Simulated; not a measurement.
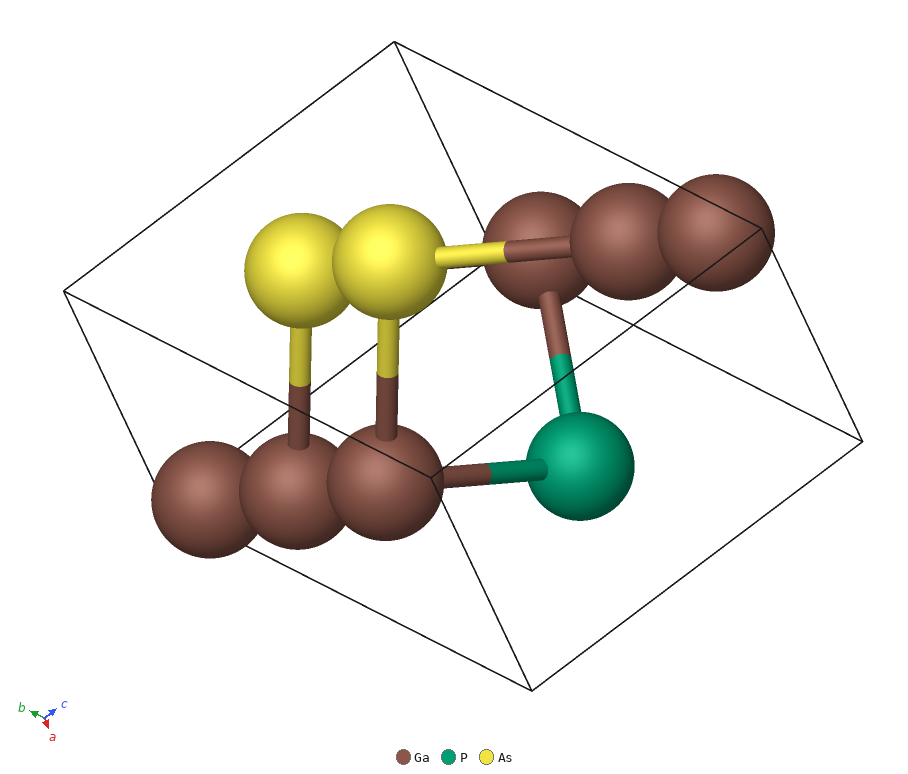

Drawn in the ball-and-stick manner and seen slightly off an axis. Atoms at the boundary of the simulation cell (the box) are drawn once for each face, edge or corner they touch.

Input file:
```yaml
crystal:
  lattice:
    - [-2.001610117, 2.001610117, 8.5041398279]
    - [2.001610117, -2.001610117, 8.5041398279]
    - [2.001610117, 2.001610117, -8.5041398279]
  atoms:
    - { symbol: Ga, position: [0.8292765389, 0.8292765389, 0.0] }
    - { symbol: Ga, position: [0.5, 0.5, 0.0] }
    - { symbol: Ga, position: [0.1707234611, 0.1707234611, 0.0] }
    - { symbol: P, position: [0.75, 0.25, 0.5] }
    - { symbol: As, position: [0.4146771752, 0.9146771752, 0.5] }
    - { symbol: As, position: [0.0853228248, 0.5853228248, 0.5] }
basis:
  ecutwfc: 420
kpoints:
  mp_grid: { grid: [12, 12, 12] }
  band_path:
    path:
      - [[0.0, 0.0, 0.0], [0.0, 0.0, 0.5], [0.25, 0.25, 0.25], [0.0, 0.5, 0.0], [0.0, 0.0, 0.0], [0.5, 0.5, -0.5], [0.26384963, 0.73615037, -0.26384963]]
      - [[-0.26384963, 0.26384963, 0.26384963], [0.0, 0.0, 0.0]]
      - [[0.0, 0.0, 0.5], [-0.02769926, 0.02769926, 0.5]]
      - [[0.5, 0.5, -0.02769926], [0.5, 0.5, -0.5]]
    npoints: 14
hamiltonian:
  xc: pbe
scf:
  occupations: { method: gaussian, width: 0.02 }
  n_extra_bands: 15
output:
  forces: true
  stress: true
  eigenvalues: true
  populations: true
  dos: { projected: true, de: 0.02, nscf_kmesh: { grid: [18, 18, 18] } }
  bader: true
```
Run as:
```sh
dft run input.yaml --threads 1 --pin off --max-ram 2560MiB --backend cpu --events-out ev --progress --plain --runs-dir out
```

Method: DFT PBE, scalar-relativistic, plane waves, PAW; E_cut = 420 eV, a 12×12×12 k-point grid, Gaussian smearing of 0.02 eV, no spin polarisation.

Predict the Bader charges.

Answer. Ga +0.68 to +0.75 e; As -0.68 e; P -0.83 e.

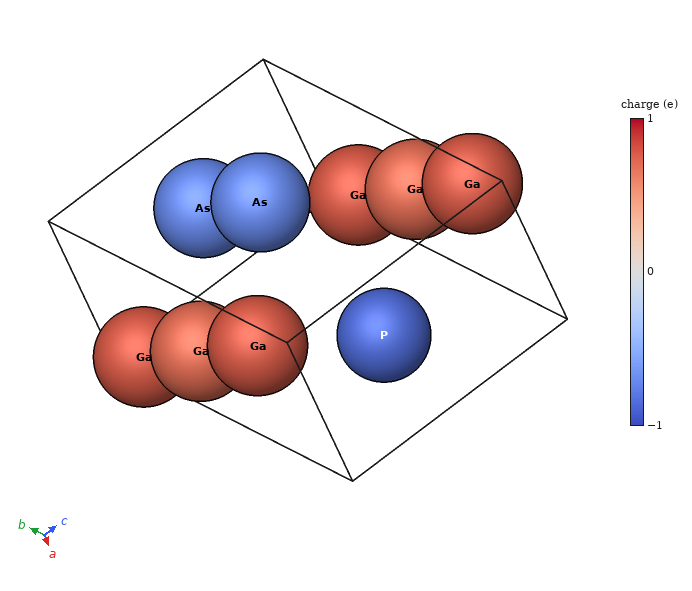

The atoms coloured by those charges.

It goes back to a structure type filled with these elements by a generator (whether the compound takes this form wasn't checked). Earlier steps of the study may have refined or changed the cell and positions. The program was used for an electronic-structure calculation on it.

Time and hardware: the PBE single point behind this (6 atoms in its input) needed 4.3 min on one thread of Intel Xeon 6975P-C (Granite Rapids), with a peak memory of 1.9 GiB. The host was shared with other jobs. The program was a development build.
